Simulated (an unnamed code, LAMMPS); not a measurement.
# How settings change the result for aqueous Rb+ and HSO4-, 2.0 mol of salt per kg of water at 360 K (182 atoms), part 3 of 3

One fixed geometry of aqueous Rb+ and HSO4-, 2.0 mol of salt per kg of water at 360 K (182 atoms) is solved on a ladder of settings. A setting counts as converged where the r.m.s. difference of forces stays under 1 % of the r.m.s. force.

unnamed code; Kohn-Sham DFT, PBE+D3(BJ), PAW (set soft_2), plane waves.

The cell: 64 O, 2 S, 114 H and 2 Rb. The network of contacts between molecules at the start is that of the classical potential that made the cell. The concentration wasn't checked against solubility and may exceed it. The density was typed from a rule of thumb and may lie off the real one at this temperature. Only the Γ point is sampled in the main run, in a cell whose shortest periodic width is 12 Å.

So far. Step 9 (Cutoff 200 eV): Forces differ from the reference by 586 meV/Å r.m.s., 95 % of their size, far over a tolerance of 1 %; the energy by +2391 meV/atom, the pressure by -3.1 GPa and the gap by -0.41 eV. The setting is coarser than the default on purpose. Step 10 (Other settings): The program set the tetrahedra aside and kept another filling, so they aren't tested. Forces differ from the reference by 172 meV/Å r.m.s., 28 % of their size; the pressure by -0.64 GPa and the gap by +0.21 eV.

### Step 11. All settings compared

Each row is set against the plane-wave reference (Kohn-Sham DFT, PBE+D3(BJ), PAW (set soft_2), plane waves; r.m.s. force component 0.620 eV/Å). Energies are set beside the reference only for runs with its functional, potentials and electron count. The program adds a Pulay correction for the finite basis to its stress, so pressure follows the cutoff otherwise than in a code without one. Times are for 4 threads of Arm Neoverse V1, shared host. The reference's time includes grids, which some other runs skip.

| run | Δ force, r.m.s. (meV/Å) | share of r.m.s. force (%) | Δ energy (meV/atom) | Δ pressure (GPa) | Δ gap (eV) | cycles | time | host memory (GiB) |
| --- | --- | --- | --- | --- | --- | --- | --- | --- |
| reference | - | - | - | - | - | 9 | 49 s | 2.6 |
| own harder PAW set (930 eV) | 11.8 | 1.90 | - | -0.0606 | 0.0053 | 12 | 2.9 min | 8.1 |
| k-mesh 2×2×2 | 0.747 | 0.120 | 0.0521 | -0.0033 | 0.001 | 9 | 6.4 min | 12 |
| functional LDA (no dispersion) | 196 | 31.6 | - | -1.49 | -0.251 | 10 | 41 s | 2.4 |
| cutoff 600 eV | 8.38 | 1.35 | -4.61 | -0.0542 | 6.0e-4 | 9 | 62 s | 3.9 |
| functional PBEsol+D3(BJ) | 110 | 17.7 | - | -0.537 | -0.0129 | 10 | 39 s | 2.6 |
| cutoff 200 eV | 586 | 94.6 | 2391 | -3.06 | -0.409 | 11 | 19 s | 1.1 |
| hamiltonian.pseudopotentials.accuracy = "standard", hamiltonian.pseudopotentials.kind = "nc", hamiltonian.xc = "revpbe", scf.occupations.method = "tetrahedron_uncorrected" and scf.occupations.width removed | 172 | 27.7 | - | -0.640 | 0.215 | 11 | 2.8 min | 8.6 |

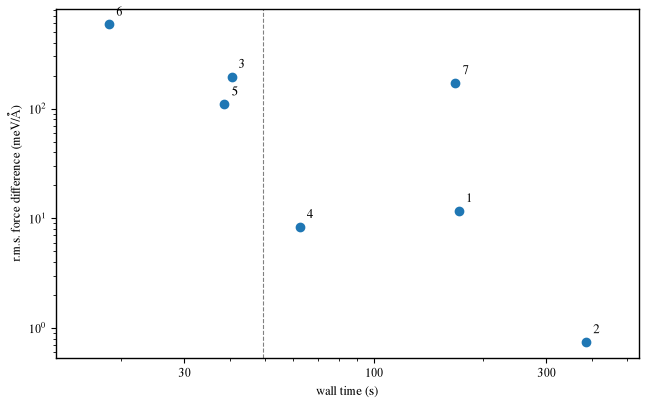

Force difference from the reference against wall time; the dashed line marks the reference's time. Points: 1 own harder PAW set (930 eV); 2 k-mesh 2×2×2; 3 functional LDA (no dispersion); 4 cutoff 600 eV; 5 functional PBEsol+D3(BJ); 6 cutoff 200 eV; 7 hamiltonian.pseudopotentials.accuracy = "standard", hamiltonian.pseudopotentials.kind = "nc", hamiltonian.xc = "revpbe", scf.occupations.method = "tetrahedron_uncorrected" and scf.occupations.width removed.

### Step 12. What the reference run shows

The comparisons rest on this run, so its electronic structure is set out here.

Neighbours are counted within 1.21 Å (H-O), 3.35 Å (O-Rb), 2.02 Å (O-S).

Length of the force by element and coordination:

| element | coordination | atoms | mean length of the force (eV/Å) | spread | least | most |
| --- | --- | --- | --- | --- | --- | --- |
| H | all | 114 | 1.03 | 0.399 | 0.170 | 2.93 |
| O | all | 64 | 0.818 | 0.437 | 0.0685 | 2.29 |
| O | 1 | 5 | 1.25 | 0.469 | 0.551 | 1.71 |
| O | 2 | 48 | 0.772 | 0.437 | 0.0685 | 2.29 |
| O | 3 | 10 | 0.824 | 0.302 | 0.415 | 1.60 |
| O | 4 | 1 | 0.812 | 0 | 0.812 | 0.812 |
| Rb | all | 2 | 0.545 | 0.147 | 0.398 | 0.692 |
| Rb | 6 | 1 | 0.398 | 0 | 0.398 | 0.398 |
| Rb | 7 | 1 | 0.692 | 0 | 0.692 | 0.692 |
| S | all | 2 | 2.79 | 0.448 | 2.34 | 3.24 |

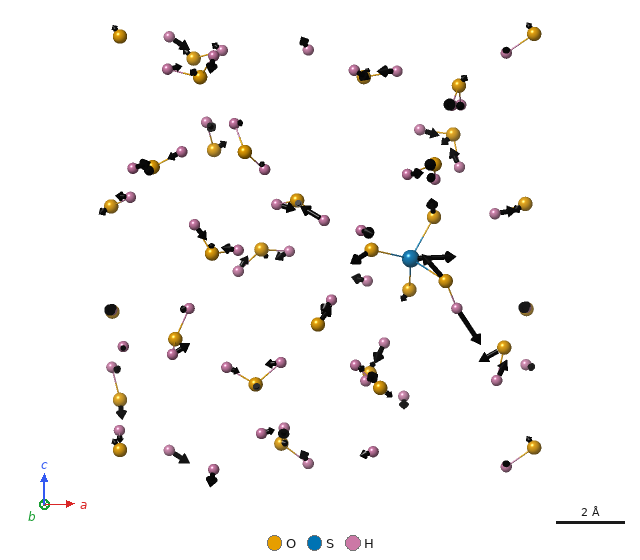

Forces as arrows; the longest in the cell is 3.24 eV/Å. Drawn is a slice 4 Å thick, seen along the normal of the ac plane. Bonds to atoms that aren't drawn are left out.

Intrinsic-atomic-orbital charges by element and coordination:

| element | coordination | atoms | mean charge (e) | spread | least | most |
| --- | --- | --- | --- | --- | --- | --- |
| H | all | 114 | 0.379 | 0.0108 | 0.351 | 0.415 |
| O | all | 64 | -0.778 | 0.0418 | -0.891 | -0.695 |
| O | 1 | 5 | -0.852 | 0.0189 | -0.870 | -0.818 |
| O | 2 | 48 | -0.765 | 0.0334 | -0.863 | -0.695 |
| O | 3 | 10 | -0.792 | 0.0251 | -0.829 | -0.753 |
| O | 4 | 1 | -0.891 | 0 | -0.891 | -0.891 |
| Rb | all | 2 | 0.858 | 2.0e-4 | 0.858 | 0.859 |
| Rb | 6 | 1 | 0.858 | 0 | 0.858 | 0.858 |
| Rb | 7 | 1 | 0.859 | 0 | 0.859 | 0.859 |
| S | all | 2 | 2.44 | 7.0e-4 | 2.44 | 2.44 |

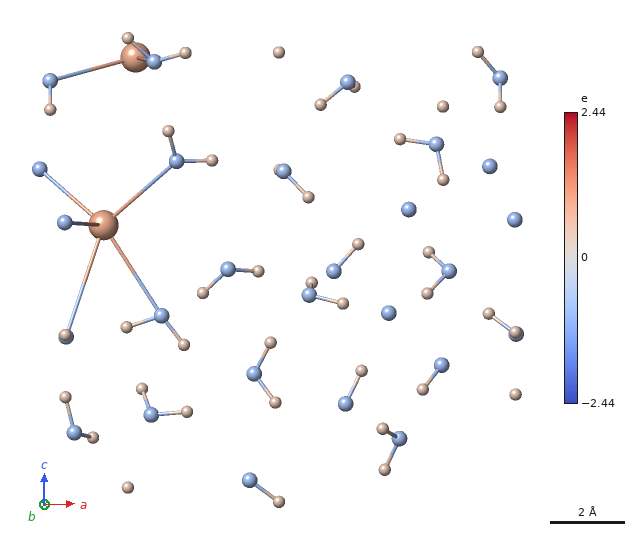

Atoms coloured by intrinsic-atomic-orbital charge. Drawn is a slice 4 Å thick, seen along the normal of the ac plane. Bonds to atoms that aren't drawn are left out.

Density of states as counts of states in windows of 1 eV (from the Fermi level), total and the larger projections:

| from (eV) | to (eV) | total | O p | H s | O s |
| --- | --- | --- | --- | --- | --- |
| -18 | -14 | 0.0 | 0.0 | 0.0 | 0.0 |
| -14 | -13 | 1.9 | 0.9 | 0.2 | 0.5 |
| -13 | -12 | 2.1 | 0.9 | 0.2 | 0.6 |
| -12 | -11 | 2.4 | 1.5 | 0.4 | 0.1 |
| -11 | -10 | 11.8 | 7.0 | 2.3 | 0.6 |
| -10 | -9 | 53.9 | 29.8 | 12.1 | 0.6 |
| -9 | -8 | 58.1 | 40.1 | 15.4 | 1.0 |
| -8 | -7 | 15.3 | 11.0 | 3.2 | 0.6 |
| -7 | -6 | 23.7 | 19.4 | 1.9 | 1.9 |
| -6 | -5 | 49.7 | 41.3 | 3.3 | 4.1 |
| -5 | -4 | 50.9 | 44.7 | 2.0 | 3.3 |
| -4 | -3 | 69.1 | 66.7 | 0.6 | 1.0 |
| -3 | -2 | 53.3 | 52.3 | 0.3 | 0.2 |
| -2 | -1 | 3.7 | 3.6 | 0.0 | 0.0 |
| -1 | 1 | 0.0 | 0.0 | 0.0 | 0.0 |
| 1 | 2 | 1.3 | 0.1 | 0.7 | 0.3 |
| 2 | 3 | 1.4 | 0.1 | 0.7 | 0.3 |
| 3 | 4 | 14.6 | 1.9 | 7.0 | 2.2 |
| 4 | 5 | 24.2 | 3.2 | 10.8 | 3.0 |

Between -26 and -18 eV lie 128 more states.

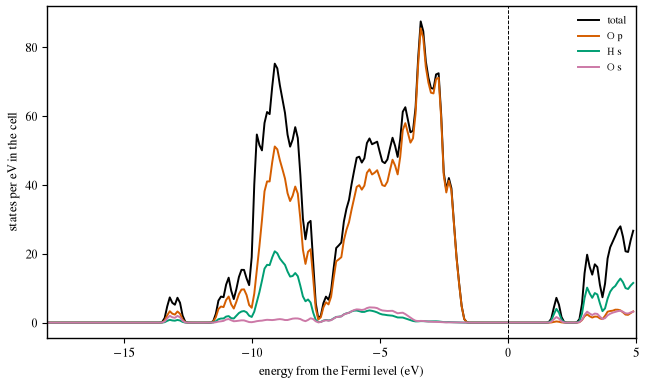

Total and projected density of states, with the broadening of the input.

The levels nearest the highest filled one (over half full), pooled over k-points and spins:

| level less the highest filled one (eV) | occupation |
| --- | --- |
| -0.341 | 2 |
| -0.312 | 2 |
| -0.258 | 2 |
| -0.220 | 2 |
| -0.122 | 2 |
| 0 | 2 |
| 3.83 | 0 |
| 4.95 | 0 |
| 5.02 | 0 |
| 5.08 | 0 |
| 5.31 | 0 |
| 5.35 | 0 |

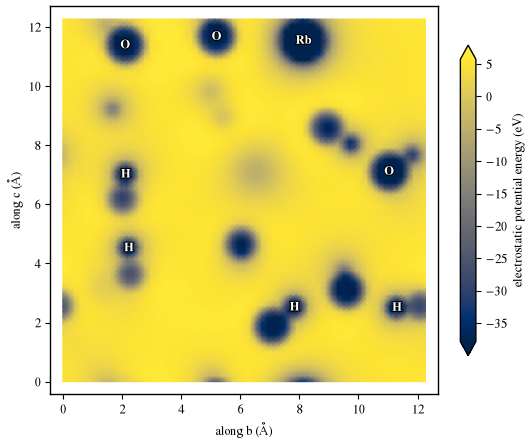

Electrostatic potential energy in the bc plane at fractional x = 0.199, with atoms of H and O and Rb within 0.2 Å of it. With pseudopotentials it is smooth inside the atoms' cores, unlike the true potential.

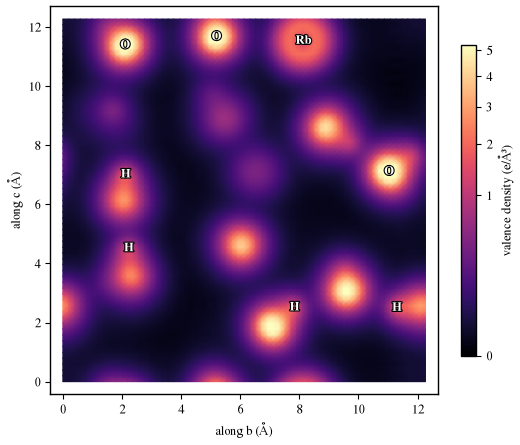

Valence density in the bc plane at fractional x = 0.199, with atoms of H and O and Rb within 0.2 Å of it. It is the smooth field of the valence electrons, not physical close to the nuclei. The colour scale is stretched toward low values.

Mean intrinsic-atomic-orbital charges: H +0.38, O -0.78, Rb +0.86, S +2.44 e. The largest share in the top eV of filled states is O p (99 % of the projected weight), and in the lowest eV of empty states H s (59 % of the projected weight).

### Step 13. Structure statistics

These statistics describe the geometry on which the runs were made.

Density 1.24 g/cm³, 10.14 Å³ an atom.

Pair distribution functions g(r), in bins of 0.2 Å:

| r (Å) | total | H-H | H-O | H-Rb | H-S | O-O | O-Rb |
| --- | --- | --- | --- | --- | --- | --- | --- |
| 0.90 | 2.71 | 0.00 | 6.15 | 0.00 | 0.00 | 0.00 | 0.00 |
| 1.10 | 2.37 | 0.00 | 5.35 | 0.00 | 0.00 | 0.00 | 0.00 |
| 1.30 | 0.00 | 0.00 | 0.00 | 0.00 | 0.00 | 0.00 | 0.00 |
| 1.50 | 0.28 | 0.00 | 0.34 | 0.00 | 0.00 | 0.00 | 0.00 |
| 1.70 | 1.53 | 2.62 | 1.05 | 0.00 | 0.00 | 0.00 | 0.00 |
| 1.90 | 0.55 | 0.22 | 1.05 | 0.00 | 0.00 | 0.00 | 0.00 |
| 2.10 | 0.65 | 1.05 | 0.49 | 0.00 | 1.50 | 0.00 | 0.00 |
| 2.30 | 0.60 | 1.12 | 0.29 | 0.00 | 0.00 | 0.25 | 0.00 |
| 2.50 | 0.69 | 1.16 | 0.16 | 0.00 | 1.01 | 1.20 | 0.00 |
| 2.70 | 0.75 | 0.77 | 0.39 | 0.47 | 1.37 | 2.01 | 0.78 |
| 2.90 | 1.04 | 0.80 | 1.02 | 0.39 | 2.31 | 1.60 | 6.25 |
| 3.10 | 1.10 | 0.88 | 1.36 | 0.65 | 0.70 | 0.97 | 1.81 |
| 3.30 | 1.20 | 1.07 | 1.42 | 1.51 | 1.21 | 0.86 | 0.51 |
| 3.50 | 1.14 | 0.92 | 1.35 | 3.90 | 0.53 | 0.88 | 0.00 |
| 3.70 | 1.10 | 1.16 | 1.10 | 1.17 | 0.69 | 0.99 | 0.00 |
| 3.90 | 1.06 | 1.05 | 1.02 | 0.64 | 1.89 | 1.06 | 0.75 |
| 4.10 | 1.03 | 1.06 | 1.03 | 0.96 | 0.77 | 0.98 | 2.05 |
| 4.30 | 1.06 | 1.20 | 0.97 | 0.00 | 1.77 | 1.06 | 0.63 |
| 4.50 | 1.03 | 1.05 | 1.00 | 0.94 | 0.79 | 1.15 | 0.29 |
| 4.70 | 0.93 | 1.00 | 0.87 | 0.59 | 0.56 | 1.06 | 0.27 |
| 4.90 | 0.95 | 0.94 | 0.95 | 1.08 | 1.23 | 0.92 | 2.15 |
| 5.10 | 1.01 | 0.91 | 1.06 | 0.99 | 1.11 | 1.15 | 1.08 |
| 5.30 | 1.00 | 0.97 | 1.06 | 0.81 | 1.04 | 0.89 | 1.43 |
| 5.50 | 0.93 | 0.94 | 0.94 | 1.17 | 0.75 | 0.89 | 0.76 |
| 5.70 | 0.97 | 0.99 | 0.94 | 1.39 | 0.80 | 0.96 | 0.88 |
| 5.90 | 0.98 | 0.97 | 1.02 | 0.83 | 0.74 | 0.89 | 1.33 |

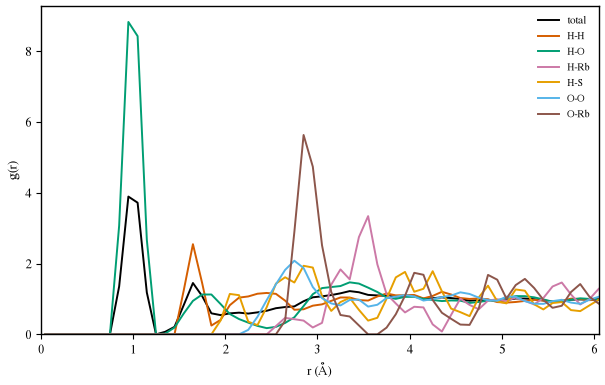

Pair distribution functions, lightly smoothed.

Bonds by pair of elements; cutoffs follow the first minimum of g(r), held within bounds set by covalent radii, and pairs that aren't listed don't count as bonded:

| pair A-B | cutoff (Å) | bonds | mean length (Å) | spread (Å) | shortest (Å) | B about A | A about B |
| --- | --- | --- | --- | --- | --- | --- | --- |
| H-O | 1.21 | 114 | 0.999 | 0.006 | 0.943 | 1 | 1.78 |
| O-Rb | 3.35 | 13 | 2.92 | 0.107 | 2.75 | 0.203 | 6.5 |
| O-S | 2.02 | 8 | 1.49 | 0.071 | 1.44 | 0.125 | 4 |

How many atoms have how many bonded neighbours:

| element | mean | 1 | 2 | 3 | 4 | 6 | 7 |
| --- | --- | --- | --- | --- | --- | --- | --- |
| H | 1 | 114 | 0 | 0 | 0 | 0 | 0 |
| O | 2.11 | 5 | 48 | 10 | 1 | 0 | 0 |
| Rb | 6.5 | 0 | 0 | 0 | 0 | 1 | 1 |
| S | 4 | 0 | 0 | 0 | 2 | 0 | 0 |

Bond angles, per cent of each kind in bins of 5°:

| angle (°) | H-O-H | O-Rb-O | H-O-Rb | O-S-O |
| --- | --- | --- | --- | --- |
| 50–55 | 0.0 | 2.8 | 0.0 | 0.0 |
| 55–60 | 0.0 | 2.8 | 0.0 | 0.0 |
| 60–65 | 0.0 | 0.0 | 4.2 | 0.0 |
| 65–70 | 0.0 | 8.3 | 0.0 | 0.0 |
| 70–75 | 0.0 | 8.3 | 0.0 | 0.0 |
| 75–80 | 0.0 | 8.3 | 4.2 | 0.0 |
| 80–85 | 0.0 | 8.3 | 0.0 | 0.0 |
| 85–90 | 0.0 | 2.8 | 0.0 | 0.0 |
| 90–95 | 0.0 | 0.0 | 8.3 | 0.0 |
| 95–100 | 0.0 | 13.9 | 4.2 | 0.0 |
| 100–105 | 0.0 | 5.6 | 4.2 | 41.7 |
| 105–110 | 100.0 | 8.3 | 12.5 | 8.3 |
| 110–115 | 0.0 | 0.0 | 0.0 | 33.3 |
| 115–120 | 0.0 | 8.3 | 8.3 | 8.3 |
| 120–125 | 0.0 | 2.8 | 20.8 | 8.3 |
| 125–130 | 0.0 | 2.8 | 20.8 | 0.0 |
| 130–135 | 0.0 | 0.0 | 0.0 | 0.0 |
| 135–140 | 0.0 | 0.0 | 4.2 | 0.0 |
| 140–145 | 0.0 | 2.8 | 0.0 | 0.0 |
| 145–150 | 0.0 | 5.6 | 4.2 | 0.0 |
| 150–155 | 0.0 | 0.0 | 0.0 | 0.0 |
| 155–160 | 0.0 | 2.8 | 0.0 | 0.0 |
| 160–165 | 0.0 | 2.8 | 0.0 | 0.0 |
| 165–170 | 0.0 | 0.0 | 0.0 | 0.0 |
| 170–175 | 0.0 | 2.8 | 4.2 | 0.0 |

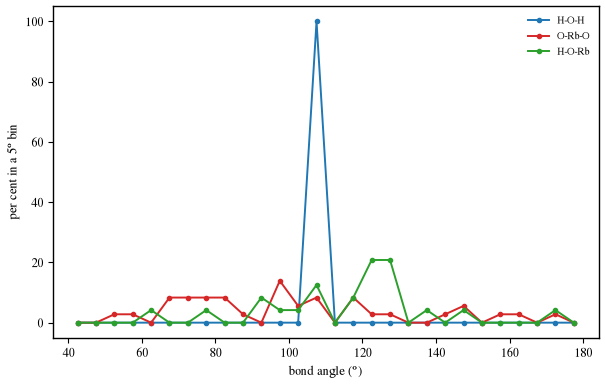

Distributions of the most common bond angles.

Bond angles (no mean is given where the spread exceeds 20°):

| angle | count | mean (°) | spread (°) |
| --- | --- | --- | --- |
| H-O-H | 56 | 110 | 0 |
| O-Rb-O | 36 | - | - |
| H-O-Rb | 24 | - | - |
| O-S-O | 12 | 109 | 6.9 |
| H-O-S | 2 | 105 | 4 |

Hydrogen bonds between water molecules (O–O under 3.5 Å, H–O···O angle under 30°):

| hydrogen bonds to other water | molecules |
| --- | --- |
| 0 | 1 |
| 1 | 3 |
| 2 | 11 |
| 3 | 23 |
| 4 | 16 |
| 5 | 2 |

First shells of the ions:

| ion | count | shell | mean number |
| --- | --- | --- | --- |
| Rb | 2 | water O within 3.8 A | 6.5 |

Bond length by coordination (bonds to H left out):

| element | coordination | atoms | mean bond length (Å) |
| --- | --- | --- | --- |
| O | 1 | 5 | 1.46 |
| O | 2 | 3 | 1.85 |
| O | 3 | 10 | 2.92 |
| O | 4 | 1 | 2.99 |
| Rb | 6 | 1 | 2.94 |
| Rb | 7 | 1 | 2.90 |

By these cutoffs all H atoms have 1, 75 % of O atoms have 2, 50 % of Rb atoms have 6 and as many 7 and all S atoms have 4 bonded neighbours. The 56 water molecules hold 3 hydrogen bonds each to other water on average, with a mean O–O distance of 2.84 Å. Ion shells in this frame: Rb 6.5 (water O within 3.8 Å).

The surroundings of S2, which bears the longest force, nearest first, numbered as they follow in the input and with coordinates relative to it.

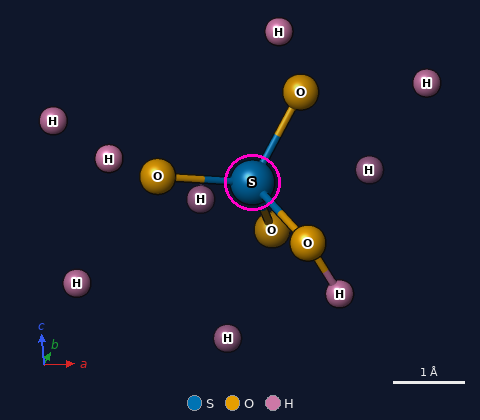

The atoms of the table, within 3.0 Å (arrows a, b, c point along x, y, z); some may hide others; the central atom is ringed.

| atom | x | y | z | distance (Å) | bonds | intrinsic-atomic-orbital charge (e) | Fx | Fy | Fz (eV/Å) |
| --- | --- | --- | --- | --- | --- | --- | --- | --- | --- |
| S2 | 0.00 | 0.00 | 0.00 | 0.00 | 4 | 2.44 | 2.67 | -1.81 | 0.27 |
| O4 | 0.71 | 0.39 | 1.20 | 1.45 | 1 | -0.87 | -0.07 | 1.21 | 0.94 |
| O5 | -1.21 | -0.73 | 0.33 | 1.45 | 1 | -0.85 | -1.14 | 0.93 | -0.87 |
| O3 | 0.03 | 1.05 | -1.01 | 1.46 | 1 | -0.82 | -0.30 | 0.12 | -0.45 |
| O1 | 0.95 | -1.16 | -0.57 | 1.61 | 2 | -0.80 | -1.47 | -0.54 | 1.68 |
| H6 | 1.30 | -0.90 | -1.40 | 2.11 | 1 | 0.42 | 1.59 | 0.41 | -2.42 |
| H143 | -1.15 | 2.03 | -0.83 | 2.48 | 1 | 0.36 | -0.79 | 0.65 | 0.15 |
| H44 | 0.67 | -0.66 | 2.41 | 2.58 | 1 | 0.37 | -0.35 | -0.71 | 0.20 |
| H92 | -0.71 | 0.99 | -2.58 | 2.86 | 1 | 0.36 | -0.62 | -0.79 | -1.13 |
| H51 | 2.52 | 0.44 | 1.28 | 2.86 | 1 | 0.36 | 1.27 | 0.05 | 0.21 |
| H72 | -2.42 | -1.06 | -1.12 | 2.87 | 1 | 0.38 | -0.62 | -0.73 | -0.70 |
| H21 | -1.62 | -2.16 | 1.04 | 2.89 | 1 | 0.37 | 0.60 | -1.52 | -0.08 |
| H23 | 1.19 | 2.62 | -0.62 | 2.94 | 1 | 0.37 | 0.34 | 0.89 | 1.01 |
| H111 | -2.62 | -0.86 | 1.23 | 3.02 | 1 | 0.36 | -1.41 | 0.87 | 0.80 |

The column of bonds counts only the pairs H-O within 1.21 Å, O-Rb within 3.35 Å, O-S within 2.02 Å; other neighbours, such as metal atoms beside each other in a compound, aren't counted, and periodic images can show an atom twice.

### Step 14. Summary of results

* free energy per atom: -255.4474 eV/atom
* pressure: -1.176 GPa
* r.m.s. force component: 0.6196 eV/Å
* gap (highest filled to lowest empty level): 3.829 eV
* wall time of the 8 DFT runs: 16 min

In words: Tightening the reference moves its forces by 1.4 % with a cutoff of 600 eV and 0.12 % with the k-mesh 2×2×2, so it isn't converged in the basis. Of the other numerical variants, cutoff 200 eV (95 %) lies over 1 %. Among the changes of functional, dispersion, potentials or spin set against this reference that can be judged, functional LDA (no dispersion) moves the forces most, by 196 meV/Å r.m.s. (32 %). Left aside here: hamiltonian.pseudopotentials.accuracy = "standard", hamiltonian.pseudopotentials.kind = "nc", hamiltonian.xc = "revpbe", scf.occupations.method = "tetrahedron_uncorrected" and scf.occupations.width removed (172 meV/Å).

Between filled and empty levels lie 3.83 eV (at Γ alone); a semilocal functional tends to put such gaps too low. In a disordered cell it changes from sample to sample and from frame to frame. By these cutoffs all H atoms have 1, 75 % of O atoms have 2, 50 % of Rb atoms have 6 and as many 7 and all S atoms have 4 bonded neighbours. The 56 water molecules hold 3 hydrogen bonds each to other water on average, with a mean O–O distance of 2.84 Å.

What to keep in mind: The force components of 0.62 eV/Å r.m.s. come partly from thermal motion and partly from the difference between the classical potential and DFT, above all in bond lengths inside molecules. The pressure of a single frame lacks the kinetic term.

[Hosts, paths, dates, database ids (printed as entryN), source tags and the programs' standing remarks are cut or masked in the printed files.]
